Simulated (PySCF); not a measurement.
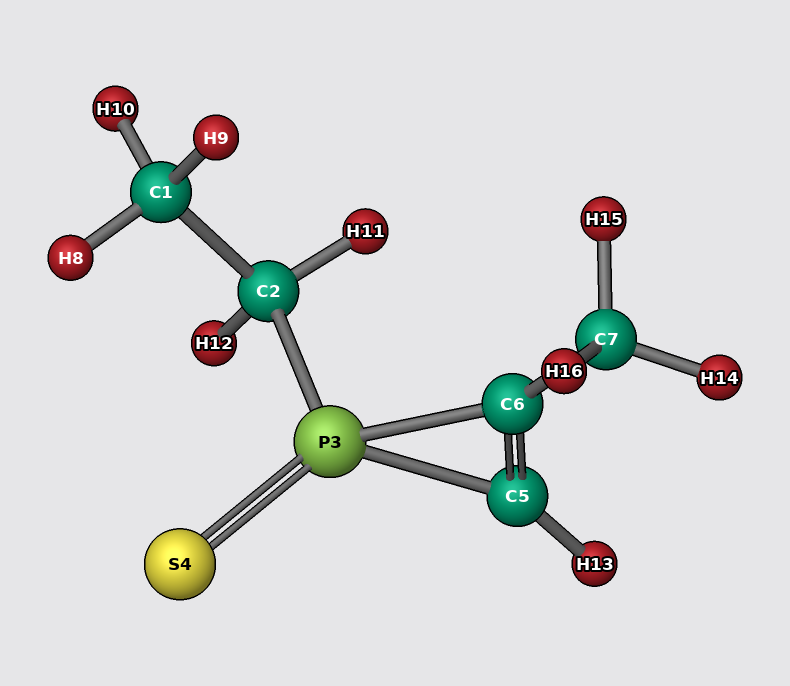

The questions are on isotropic NMR shieldings of the H atoms. The geometry was computed by an optimisation with GFN2-xTB. No frequency run is at hand to confirm it as a minimum. Properties computed with GIAO PBE0/pcSseg-1 NMR shielding, non-relativistic, gas phase (PySCF 2.14.0).

### Which H atom is the most shielded (lowest chemical shift)?

H9 (30.67 ppm).

### Which H atom is the least shielded (highest chemical shift)?

H13 (22.92 ppm).

### How wide is the range of H shifts?

7.75 ppm.

List the isotropic NMR shieldings of the H atoms.

```
atom  σ (ppm)
  H8    29.60
  H9    30.67
 H10    30.37
 H11    30.50
 H12    29.19
 H13    22.92
 H14    29.20
 H15    29.39
 H16    29.04
```

The geometry is semi-empirical. Around P such bond lengths and angles can be off by a tenth of an ångström or more and by several degrees, and values that hang on the shape move with them.

Cost: the PBE0/pcSseg-1 NMR shielding run behind this (16 atoms in its input) took 20 s of wall time on one thread of Arm Neoverse V2, with a peak memory of 0.82 GiB. The host was shared with other jobs.
